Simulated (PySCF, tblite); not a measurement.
# C₂H₆FNSi: bond homolysis, EPR parameters, part 3 of 4

tblite 0.8.0 and PySCF 2.14.0. Atoms count from 0. Earlier steps stand in the parts before.

## Step 19: Single point (C2H3FN radical): wB97X-D3(BJ)/def2-TZVP

Geometry: GFN2-xTB.

What the job is given:

```
{"job": {"kind": "sp", "xc": "wB97X", "basis": "def2-TZVP", "d3": "d3bj", "grid": 2}, "charge": 0, "multiplicity": 2}
F     -0.739570     1.096639    -1.111808
C     -1.566055     0.253977    -0.442144
C     -0.816215    -0.630729     0.546003
N      0.374130    -0.657694     0.789624
H     -2.067899    -0.379936    -1.182672
H     -2.295543     0.865014     0.102695
H     -1.532075    -1.295927     1.054640
```

Output:

```text
coarse grid: 6184 points
cycle   1  E = -232.5804694048  dE =  4.843e-01  |g| = 4.684e-01  |ddm| = 1.390e+00
cycle   2  E = -232.5588276587  dE =  2.164e-02  |g| = 5.949e-01  |ddm| = 5.598e-01
cycle   3  E = -232.6819879760  dE = -1.232e-01  |g| = 3.946e-02  |ddm| = 2.994e-01
cycle   4  E = -232.6835359356  dE = -1.548e-03  |g| = 2.133e-02  |ddm| = 5.121e-02
cycle   5  E = -232.6840149575  dE = -4.790e-04  |g| = 1.039e-02  |ddm| = 3.392e-02
cycle   6  E = -232.6841496520  dE = -1.347e-04  |g| = 4.727e-03  |ddm| = 1.432e-02
cycle   7  E = -232.6841930508  dE = -4.340e-05  |g| = 2.389e-03  |ddm| = 1.002e-02
cycle   8  E = -232.6842075126  dE = -1.446e-05  |g| = 1.149e-03  |ddm| = 4.974e-03
cycle   9  E = -232.6842129770  dE = -5.464e-06  |g| = 5.550e-04  |ddm| = 3.106e-03
final grid: 61128 points
cycle  10  E = -232.6784921593  dE = -3.713e-05  |g| = 3.058e-03  |ddm| = 1.524e-02
cycle  11  E = -232.6784933622  dE = -1.203e-06  |g| = 2.814e-03  |ddm| = 3.137e-03
cycle  12  E = -232.6784955455  dE = -2.183e-06  |g| = 4.672e-04  |ddm| = 1.447e-03
cycle  13  E = -232.6784958880  dE = -3.425e-07  |g| = 2.949e-04  |ddm| = 5.134e-04
cycle  14  E = -232.6784961018  dE = -2.139e-07  |g| = 1.869e-04  |ddm| = 4.383e-04
cycle  15  E = -232.6784962445  dE = -1.426e-07  |g| = 1.033e-04  |ddm| = 5.363e-04
cycle  16  E = -232.6784962691  dE = -2.467e-08  |g| = 2.629e-05  |ddm| = 2.523e-04
cycle  17  E = -232.6784962705  dE = -1.335e-09  |g| = 8.096e-06  |ddm| = 5.821e-05
converged SCF energy = -232.6784962705
```

Run time: 17 s. Hardware: 1 thread of Intel Xeon at 2.50GHz, shared host; peak memory 0.55 GiB.

## Step 20: Single point (SiH₃ radical): wB97X-D3(BJ)/def2-TZVP

Geometry: GFN2-xTB.

What the job is given:

```
{"job": {"kind": "sp", "xc": "wB97X", "basis": "def2-TZVP", "d3": "d3bj", "grid": 2}, "charge": 0, "multiplicity": 2}
Si     1.945718     0.120675     0.329795
H      2.274523     0.591390     1.660260
H      2.623636    -1.090445    -0.086879
H      1.837334     1.151734    -0.682556
```

Output:

```text
coarse grid: 3488 points
cycle   1  E = -291.2490968611  dE = -2.527e-01  |g| = 9.460e-02  |ddm| = 9.584e-01
cycle   2  E = -291.2564162736  dE = -7.319e-03  |g| = 3.702e-02  |ddm| = 1.220e-01
cycle   3  E = -291.2571423974  dE = -7.261e-04  |g| = 1.164e-02  |ddm| = 3.740e-02
cycle   4  E = -291.2573180536  dE = -1.757e-04  |g| = 2.804e-03  |ddm| = 2.093e-02
cycle   5  E = -291.2573370838  dE = -1.903e-05  |g| = 9.752e-04  |ddm| = 7.086e-03
cycle   6  E = -291.2573401331  dE = -3.049e-06  |g| = 2.373e-04  |ddm| = 3.915e-03
final grid: 28048 points
cycle   7  E = -291.2573423643  dE = -3.268e-06  |g| = 4.693e-04  |ddm| = 3.074e-03
cycle   8  E = -291.2573424931  dE = -1.288e-07  |g| = 1.360e-04  |ddm| = 8.082e-04
cycle   9  E = -291.2573425204  dE = -2.733e-08  |g| = 6.306e-05  |ddm| = 3.525e-04
cycle  10  E = -291.2573425327  dE = -1.231e-08  |g| = 2.359e-05  |ddm| = 3.174e-04
cycle  11  E = -291.2573425349  dE = -2.120e-09  |g| = 4.937e-06  |ddm| = 1.725e-04
converged SCF energy = -291.2573425349
```

Run time: 2.3 s. Hardware: 1 thread of Intel Xeon at 2.50GHz, shared host.

## Step 21: Geometry optimisation with GFN2-xTB

This step treats C₂H₅FNSi radical, labelled `F[CH]/C=N\[SiH3]` (the label fixes atoms and charge, not where charge and spin sit).

What the job is given:

```
{"job": {"kind": "relax", "xc": "GFN2-xTB", "basis": "xTB"}, "charge": 0, "multiplicity": 2}
F     -0.722800     1.101200    -1.114100
C     -1.573600     0.260700    -0.455100
C     -0.814200    -0.637800     0.550500
N      0.376800    -0.663700     0.794200
Si     1.850400     0.082000     0.369500
H     -2.313000     0.861800     0.091600
H     -1.519200    -1.299100     1.056900
H      2.316000     0.608400     1.656600
H      2.638400    -1.074400    -0.097300
H      1.863900     1.143500    -0.642000
```

Output:

```text
step      E/eV     max force
  0    -438.82018    4.413
  1    -439.02995    2.831
  2    -439.16613    1.446
  3    -439.23217    0.763
  4    -439.28203    0.933
  5    -439.32005    0.744
  6    -439.34710    0.674
  7    -439.37453    0.628
  8    -439.39762    0.495
  9    -439.41634    0.463
 10    -439.43117    0.393
 11    -439.44288    0.321
 12    -439.45423    0.411
 13    -439.46787    0.550
 14    -439.48615    0.526
 15    -439.49936    0.287
 16    -439.50486    0.288
 17    -439.50721    0.134
 18    -439.50995    0.144
 19    -439.51134    0.127
 20    -439.51247    0.088
 21    -439.51341    0.083
 22    -439.51433    0.082
 23    -439.51514    0.081
 24    -439.51594    0.087
 25    -439.51683    0.101
 26    -439.51791    0.115
 27    -439.51891    0.096
 28    -439.51956    0.073
 29    -439.52000    0.069
 30    -439.52055    0.086
 31    -439.52141    0.125
 32    -439.52244    0.119
 33    -439.52330    0.069
 34    -439.52385    0.069
 35    -439.52432    0.068
 36    -439.52490    0.097
 37    -439.52537    0.076
 38    -439.52558    0.031
 39    -439.52567    0.024
 40    -439.52574    0.027
 41    -439.52585    0.032
 42    -439.52594    0.031
 43    -439.52600    0.023
 44    -439.52605    0.019
 45    -439.52610    0.023
 46    -439.52618    0.028
 47    -439.52625    0.022
 48    -439.52630    0.020
 49    -439.52634    0.021
 50    -439.52639    0.021
 51    -439.52645    0.021
 52    -439.52652    0.023
 53    -439.52657    0.021
 54    -439.52659    0.013
 55    -439.52661    0.011
 56    -439.52662    0.008
```

Along the way: (not every step is listed)

```
step  energy from step 0 (eV)  largest force (eV/Å)
   0                   0.0000                4.4129
   1                  -0.2098                2.8314
   2                  -0.3460                1.4457
   3                  -0.4120                0.7625
   4                  -0.4619                0.9327
   5                  -0.4999                0.7438
   6                  -0.5269                0.6742
   7                  -0.5543                0.6276
   8                  -0.5774                0.4951
  12                  -0.6341                0.4107
  16                  -0.6847                0.2877
  20                  -0.6923                0.0876
  24                  -0.6958                0.0869
  28                  -0.6994                0.0728
  32                  -0.7023                0.1192
  36                  -0.7047                0.0969
  40                  -0.7056                0.0271
  44                  -0.7059                0.0188
  48                  -0.7061                0.0197
  51                  -0.7063                0.0213
  52                  -0.7063                0.0230
  53                  -0.7064                0.0208
  54                  -0.7064                0.0133
  55                  -0.7064                0.0114
  56                  -0.7064                0.0079
```

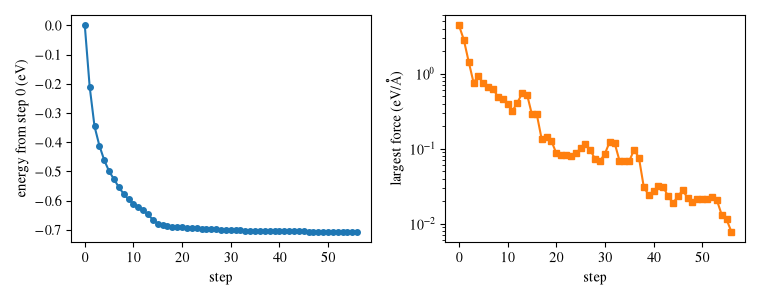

Energy and force, step by step.

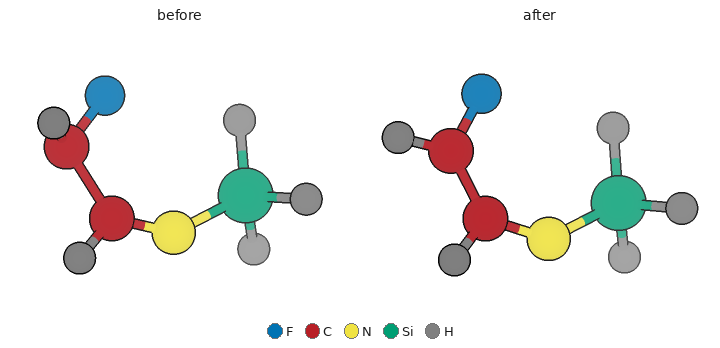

Before and after, at one scale.

Close pairs (by a distance rule), those that changed most:

```
  bond  before (Å)  after (Å)  change (Å)
 C1–C2       1.548      1.377      -0.171
 C2–N3       1.216      1.293      +0.077
 F0–C1       1.365      1.335      -0.030
 C1–H5       1.099      1.079      -0.020
Si4–H8       1.475      1.466      -0.009
N3–Si4       1.705      1.700      -0.005
Si4–H9       1.466      1.465      -0.001
Si4–H7       1.466      1.467      +0.000
```

The next job starts from the end point, and lists it.

## Step 22: Infrared spectrum with GFN2-xTB

What the job is given:

```
{"job": {"kind": "ir", "xc": "GFN2-xTB", "basis": "xTB"}, "charge": 0, "multiplicity": 2}
F     -0.806384     1.326846    -0.909746
C     -1.478595     0.401804    -0.220248
C     -0.846018    -0.513926     0.590631
N      0.417518    -0.654291     0.825884
Si     1.892535     0.041879     0.346524
H     -2.546737     0.471515    -0.354703
H     -1.519837    -1.201044     1.105857
H      2.430834     0.538394     1.617504
H      2.639130    -1.128847    -0.124459
H      1.920217     1.100184    -0.666464
```

Output:

```text
mode    cm-1     km/mol
  1      36.1      1.94
  2     119.3     13.96
  3     134.9      6.40
  4     280.0      1.18
  5     372.9      0.70
  6     508.6     42.25
  7     541.7      8.09
  8     581.6     89.48
  9     725.0    193.26
 10     736.3      0.87
 11     767.7     16.20
 12     789.1    122.61
 13     807.0    302.52
 14     864.4      0.73
 15    1025.7     76.70
 16    1178.4     35.89
 17    1314.0     25.42
 18    1403.2    141.36
 19    1484.2      8.68
 20    2202.7    266.33
 21    2210.9    260.75
 22    2239.6    104.53
 23    2931.8     42.02
 24    3088.0      9.03
ZPE 157.567  H(298)-E 178.467  G(298)-E 75.195 kJ/mol  S 346.38 J/(mol K)
```

Which atoms move in the most intense modes:

```
cm⁻¹  km/mol                                atoms
 582    89.5   H8 23 %, H7 23 %, H5 15 %, C1 12 %
 725   193.3   H7 26 %, H8 25 %, N3 13 %, C1 12 %
 789   122.6            H9 57 %, H7 21 %, H8 17 %
 807   302.5  H8 26 %, Si4 23 %, H9 23 %, H7 19 %
1403   141.4            C1 51 %, C2 20 %, H5 12 %
2203   266.3                     H7 79 %, H8 15 %
2211   260.8                     H8 67 %, H9 21 %
2240   104.5                     H9 75 %, H8 15 %
```

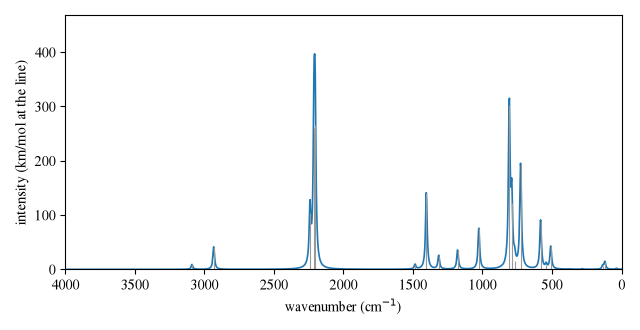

The infrared spectrum from these modes, unscaled. Lines are broadened to a width of 14 cm⁻¹ (Lorentzian).

## Step 23: Single point (C2H5FNSi radical, F[CH]/C=N\[SiH3]): wB97X-D3(BJ)/def2-TZVP

Geometry: GFN2-xTB.

The job, as its differences from that of step 22:

```diff
@@ -1,2 +1,2 @@
-{"job": {"kind": "ir", "xc": "GFN2-xTB", "basis": "xTB"}, "charge": 0, "multiplicity": 2}
+{"job": {"kind": "sp", "xc": "wB97X", "basis": "def2-TZVP", "d3": "d3bj", "grid": 2}, "charge": 0, "multiplicity": 2}
 F     -0.806384     1.326846    -0.909746
```

Output:

```text
coarse grid: 9048 points
cycle   1  E = -523.3237650803  dE =  6.380e-01  |g| = 4.749e-01  |ddm| = 1.696e+00
cycle   2  E = -523.2967129051  dE =  2.705e-02  |g| = 5.966e-01  |ddm| = 6.349e-01
cycle   3  E = -523.4296419085  dE = -1.329e-01  |g| = 4.234e-02  |ddm| = 3.671e-01
cycle   4  E = -523.4315524338  dE = -1.911e-03  |g| = 2.436e-02  |ddm| = 5.589e-02
cycle   5  E = -523.4322181657  dE = -6.657e-04  |g| = 1.178e-02  |ddm| = 3.413e-02
cycle   6  E = -523.4324504785  dE = -2.323e-04  |g| = 7.065e-03  |ddm| = 1.713e-02
cycle   7  E = -523.4325406946  dE = -9.022e-05  |g| = 2.573e-03  |ddm| = 1.471e-02
cycle   8  E = -523.4325528639  dE = -1.217e-05  |g| = 1.001e-03  |ddm| = 4.853e-03
cycle   9  E = -523.4325552031  dE = -2.339e-06  |g| = 5.400e-04  |ddm| = 2.011e-03
final grid: 83800 points
cycle  10  E = -523.4266769607  dE = -3.790e-05  |g| = 3.102e-03  |ddm| = 1.668e-02
cycle  11  E = -523.4266776897  dE = -7.290e-07  |g| = 3.021e-03  |ddm| = 3.350e-03
cycle  12  E = -523.4266801082  dE = -2.419e-06  |g| = 4.039e-04  |ddm| = 1.482e-03
cycle  13  E = -523.4266803115  dE = -2.032e-07  |g| = 2.119e-04  |ddm| = 4.992e-04
cycle  14  E = -523.4266804256  dE = -1.142e-07  |g| = 1.301e-04  |ddm| = 3.694e-04
cycle  15  E = -523.4266804975  dE = -7.188e-08  |g| = 6.681e-05  |ddm| = 4.157e-04
cycle  16  E = -523.4266805125  dE = -1.501e-08  |g| = 3.300e-05  |ddm| = 1.899e-04
cycle  17  E = -523.4266805147  dE = -2.137e-09  |g| = 1.068e-05  |ddm| = 7.409e-05
converged SCF energy = -523.4266805147
```

Run time: 48 s. Hardware: 1 thread of Intel Xeon at 2.50GHz, shared host; peak memory 0.64 GiB.

## Step 24: Optimising the geometry with GFN2-xTB

This step treats CH₂F radical, labelled `[CH2]F` (the label fixes atoms and charge, not where charge and spin sit).

What the job is given:

```
{"job": {"kind": "relax", "xc": "GFN2-xTB", "basis": "xTB"}, "charge": 0, "multiplicity": 2}
F     -0.722800     1.101200    -1.114100
C     -1.573600     0.260700    -0.455100
H     -2.056600    -0.375500    -1.175800
H     -2.304500     0.878100     0.079700
```

Output:

```text
step      E/eV     max force
  0    -211.85667    2.070
  1    -211.92385    1.262
  2    -211.98595    0.783
  3    -212.03253    0.460
  4    -212.05101    0.114
  5    -212.05210    0.092
  6    -212.05254    0.081
  7    -212.05284    0.028
  8    -212.05288    0.009
```

The steps of the relaxation:

```
step  energy from step 0 (eV)  largest force (eV/Å)
   0                   0.0000                2.0703
   1                  -0.0672                1.2618
   2                  -0.1293                0.7830
   3                  -0.1759                0.4602
   4                  -0.1943                0.1137
   5                  -0.1954                0.0921
   6                  -0.1959                0.0814
   7                  -0.1962                0.0277
   8                  -0.1962                0.0094
```

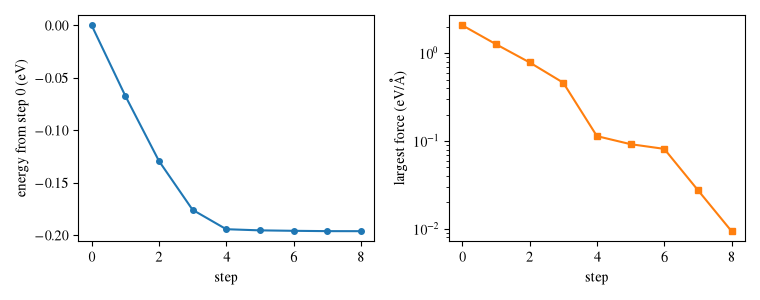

Energy and largest force along the relaxation.

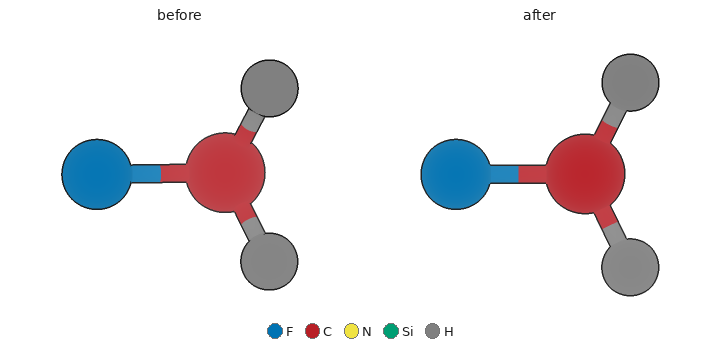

The geometry before (left) and after (right).

Close pairs (by a distance rule), those that changed most:

```
 bond  before (Å)  after (Å)  change (Å)
F0–C1       1.365      1.332      -0.033
C1–H3       1.096      1.071      -0.025
C1–H2       1.076      1.071      -0.005
```

The next job starts from the end point, and lists it.

## Step 25: Infrared spectrum with GFN2-xTB

What the job is given:

```
{"job": {"kind": "ir", "xc": "GFN2-xTB", "basis": "xTB"}, "charge": 0, "multiplicity": 2}
F     -0.679747     1.076422    -1.083104
C     -1.693582     0.373807    -0.580035
H     -2.012179    -0.460077    -1.171952
H     -2.271987     0.874412     0.169837
```

Output:

```text
mode    cm-1     km/mol
  1     339.4     58.31
  2    1052.9     11.61
  3    1193.4     78.21
  4    1321.7     10.24
  5    3129.6     10.63
  6    3200.9     13.07
ZPE 61.236  H(298)-E 72.283  G(298)-E 1.130 kJ/mol  S 238.65 J/(mol K)
```

Which atoms move in the most intense modes:

```
cm⁻¹  km/mol                               atoms
 339    58.3           H3 38 %, H2 38 %, C1 23 %
1053    11.6           H3 40 %, H2 40 %, C1 16 %
1193    78.2  F0 40 %, C1 38 %, H2 11 %, H3 11 %
1322    10.2           H3 37 %, H2 37 %, C1 23 %
3130    10.6                    H3 49 %, H2 48 %
3201    13.1           H2 45 %, H3 44 %, C1 11 %
```

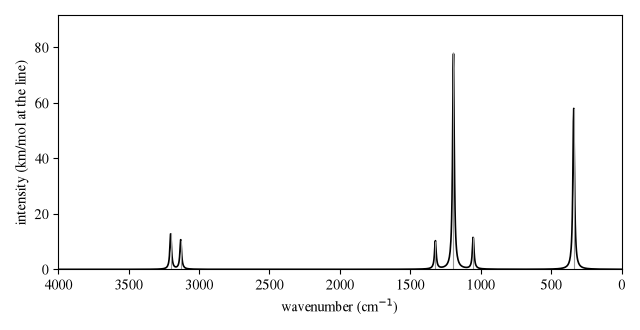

The infrared spectrum from these modes, unscaled. Lines are broadened to a width of 14 cm⁻¹ (Lorentzian).

## Step 26: Optimising the geometry with GFN2-xTB

This step treats CH₄NSi radical, labelled `[CH]=N[SiH3]` (the label fixes atoms and charge, not where charge and spin sit).

What the job is given:

```
{"job": {"kind": "relax", "xc": "GFN2-xTB", "basis": "xTB"}, "charge": 0, "multiplicity": 2}
C     -0.815400    -0.636300     0.542100
N      0.368500    -0.669600     0.791800
Si     1.871100     0.078200     0.361400
H     -1.522100    -1.290400     1.047300
H      2.301300     0.595500     1.662900
H      2.618300    -1.069300    -0.104900
H      1.873600     1.152000    -0.658300
```

Output:

```text
step      E/eV     max force
  0    -237.95212    1.022
  1    -237.95215    1.427
  2    -237.96584    0.315
  3    -237.96924    0.222
  4    -237.97269    0.243
  5    -237.97414    0.165
  6    -237.97486    0.080
  7    -237.97536    0.097
  8    -237.97582    0.084
  9    -237.97617    0.061
 10    -237.97642    0.050
 11    -237.97661    0.057
 12    -237.97674    0.040
 13    -237.97679    0.021
 14    -237.97682    0.019
 15    -237.97685    0.021
 16    -237.97689    0.030
 17    -237.97694    0.028
 18    -237.97696    0.012
 19    -237.97697    0.008
```

The steps of the relaxation:

```
step  energy from step 0 (eV)  largest force (eV/Å)
   0                   0.0000                1.0224
   1                   0.0000                1.4275
   2                  -0.0137                0.3145
   3                  -0.0171                0.2217
   4                  -0.0206                0.2434
   5                  -0.0220                0.1651
   6                  -0.0227                0.0798
   7                  -0.0232                0.0967
   8                  -0.0237                0.0841
   9                  -0.0240                0.0606
  10                  -0.0243                0.0498
  11                  -0.0245                0.0566
  12                  -0.0246                0.0398
  13                  -0.0247                0.0214
  14                  -0.0247                0.0194
  15                  -0.0247                0.0207
  16                  -0.0248                0.0301
  17                  -0.0248                0.0276
  18                  -0.0248                0.0122
  19                  -0.0248                0.0076
```

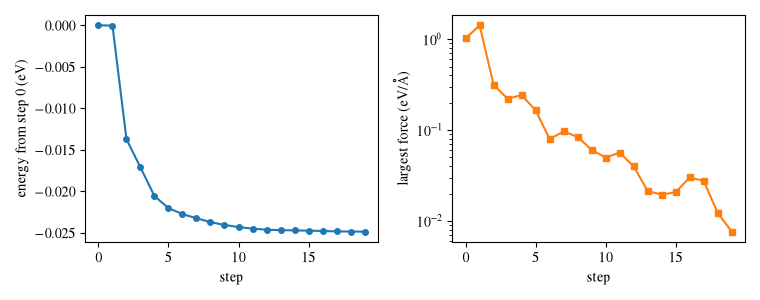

Energy and largest force along the relaxation.

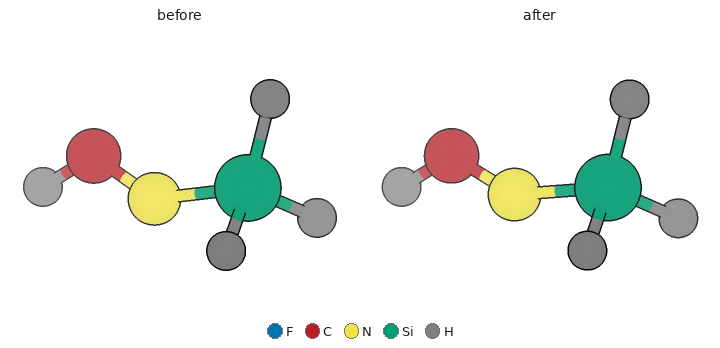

The geometry before (left) and after (right).

Close pairs (by a distance rule), those that changed most:

```
  bond  before (Å)  after (Å)  change (Å)
Si2–H6       1.481      1.466      -0.015
Si2–H5       1.447      1.461      +0.014
N1–Si2       1.733      1.720      -0.012
 C0–N1       1.210      1.218      +0.008
 C0–H3       1.087      1.082      -0.005
Si2–H4       1.465      1.461      -0.004
```

The end geometry stands in the next job.

## Step 27: Harmonic vibrations with GFN2-xTB

What the job is given:

```
{"job": {"kind": "ir", "xc": "GFN2-xTB", "basis": "xTB"}, "charge": 0, "multiplicity": 2}
C     -0.842778    -0.649704     0.556192
N      0.359266    -0.626732     0.754362
Si     1.878314     0.080211     0.364550
H     -1.540996    -1.308999     1.055221
H      2.322142     0.595096     1.657976
H      2.645435    -1.072860    -0.100810
H      1.874096     1.143120    -0.645278
```

Output:

```text
mode    cm-1     km/mol
  1     173.0      0.35
  2     217.6      9.16
  3     416.9     16.44
  4     519.4     89.75
  5     618.8    145.99
  6     726.7      7.71
  7     744.6    180.60
  8     800.7    153.09
  9     813.8    400.32
 10     967.5    115.78
 11    1925.7      5.26
 12    2217.3    358.78
 13    2276.8    358.58
 14    2284.2    120.24
 15    2943.5     86.00
ZPE 105.550  H(298)-E 121.203  G(298)-E 34.570 kJ/mol  S 290.57 J/(mol K)
```

The strongest bands and the atoms that carry them (share of the mass-weighted mode):

```
cm⁻¹  km/mol                                atoms
 619   146.0                     H5 36 %, H4 36 %
 745   180.6                     H4 45 %, H5 45 %
 801   153.1            H6 57 %, H4 20 %, H5 19 %
 814   400.3  H5 28 %, H4 28 %, H6 22 %, Si2 19 %
 968   115.8            H3 70 %, C0 17 %, N1 11 %
2217   358.8                              H6 92 %
2277   358.6                     H4 56 %, H5 39 %
2284   120.2                     H5 55 %, H4 38 %
```

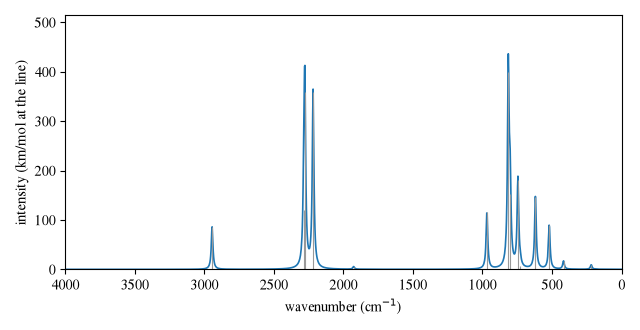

The infrared spectrum from these modes, unscaled. Lines are broadened to a width of 14 cm⁻¹ (Lorentzian).

## Step 28: Single point (CH₂F radical): wB97X-D3(BJ)/def2-TZVP

Geometry: GFN2-xTB.

What the job is given:

```
{"job": {"kind": "sp", "xc": "wB97X", "basis": "def2-TZVP", "d3": "d3bj", "grid": 2}, "charge": 0, "multiplicity": 2}
F     -0.679747     1.076422    -1.083104
C     -1.693582     0.373807    -0.580035
H     -2.012179    -0.460077    -1.171952
H     -2.271987     0.874412     0.169837
```

Output:

```text
coarse grid: 3416 points
cycle   1  E = -139.1199137086  dE =  6.030e-02  |g| = 3.064e-01  |ddm| = 9.706e-01
cycle   2  E = -139.1212774083  dE = -1.364e-03  |g| = 3.410e-01  |ddm| = 2.782e-01
cycle   3  E = -139.1538245064  dE = -3.255e-02  |g| = 2.718e-02  |ddm| = 1.299e-01
cycle   4  E = -139.1541083926  dE = -2.839e-04  |g| = 8.069e-03  |ddm| = 1.694e-02
cycle   5  E = -139.1541597808  dE = -5.139e-05  |g| = 2.480e-03  |ddm| = 9.603e-03
cycle   6  E = -139.1541662232  dE = -6.442e-06  |g| = 8.597e-04  |ddm| = 3.026e-03
final grid: 33560 points
cycle   7  E = -139.1550618511  dE = -2.619e-05  |g| = 3.131e-03  |ddm| = 8.164e-03
cycle   8  E = -139.1550624174  dE = -5.663e-07  |g| = 3.144e-03  |ddm| = 2.533e-03
cycle   9  E = -139.1550649458  dE = -2.528e-06  |g| = 3.388e-04  |ddm| = 1.210e-03
cycle  10  E = -139.1550650570  dE = -1.112e-07  |g| = 1.560e-04  |ddm| = 3.922e-04
cycle  11  E = -139.1550650853  dE = -2.825e-08  |g| = 4.393e-05  |ddm| = 2.416e-04
cycle  12  E = -139.1550650886  dE = -3.295e-09  |g| = 6.972e-06  |ddm| = 1.071e-04
converged SCF energy = -139.1550650886
```

It took 3.1 s on 1 thread of Intel Xeon at 2.50GHz, shared host.

[end of part 3 of 4]
